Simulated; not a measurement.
```sh
dft run in.yaml --threads 2 --pin off --events-out ev --progress --plain --max-ram 4352MiB
```

```yaml
crystal:
  periodic: [false, false, false]
  atoms:
    - {symbol: Si, position_ang: [0.805387, -2.530685, 1.123139]}
    - {symbol: C, position_ang: [0.345418, -1.085541, 0.481730]}
    - {symbol: Si, position_ang: [-0.151847, 0.477134, -0.211756]}
    - {symbol: H, position_ang: [-1.390191, 0.438793, -1.075382]}
    - {symbol: H, position_ang: [0.864976, 1.141328, -1.109381]}
    - {symbol: H, position_ang: [-0.473742, 1.558971, 0.791650]}
basis:
  gaussian: {orbitals: "def2-TZVPPD.json"}
total_charge: -1
hamiltonian: {xc: pbe, dispersion: d4}
```

What structure does this define?

Formula CH₃Si₂⁻. Coordination: 1 C linear; 1 Si tetrahedral.

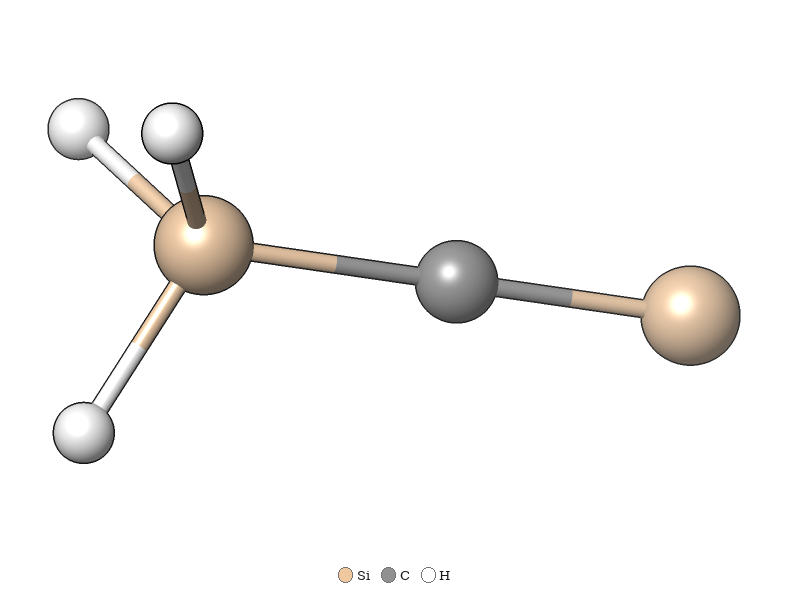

Timing: the PBE-D4/def2-TZVPPD run behind this (6 atoms in its input) took 2.1 s (wall time) on 2 threads of Arm Neoverse V1. The host was shared, so the time is rough. The program was a development build.
